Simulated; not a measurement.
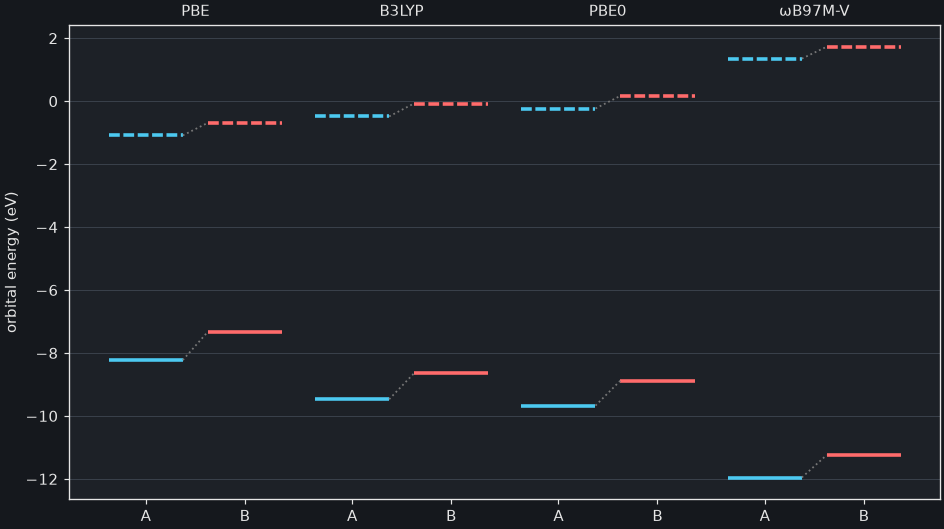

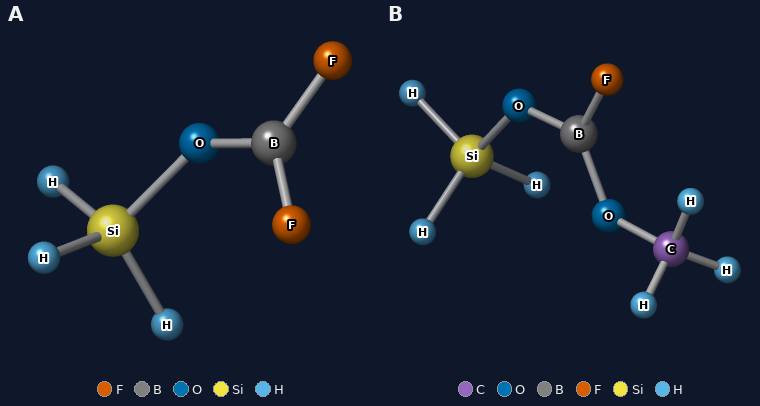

One change: A, BSiH₃OF₂ (SMILES FB(F)O[SiH3]), becomes B, CH₆BFO₂Si (SMILES COB(F)O[SiH3]). F on B is replaced by CH₃O (bound through O). HOMO (solid) and LUMO (dashed) computed in def2-TZVPP at PBE0-D4/def2-TZVP geometries, both minima by their frequencies, gas phase. Empty levels above zero depend strongly on the basis.

Question: What does the change do to HOMO and LUMO?

Answer: PBE: the HOMO rises by 0.89 eV, the LUMO rises by 0.40 eV, and the separation goes from 7.14 to 6.64 eV. B3LYP: the HOMO rises by 0.82 eV, the LUMO rises by 0.41 eV, and the separation goes from 8.98 to 8.57 eV. PBE0: the HOMO rises by 0.79 eV, the LUMO rises by 0.40 eV, and the separation goes from 9.44 to 9.05 eV. ωB97M-V: the HOMO rises by 0.71 eV, the LUMO rises by 0.38 eV, and the separation goes from 13.31 to 12.97 eV.

Question: Do the functionals agree on the effect?

Answer: They agree on the direction for both levels; the HOMO shift lies between 0.71 and 0.89 eV and the LUMO shift between 0.38 and 0.41 eV, while the separations themselves differ by up to 6.3 eV between functionals.

Caveats: one conformer of each flexible molecule.
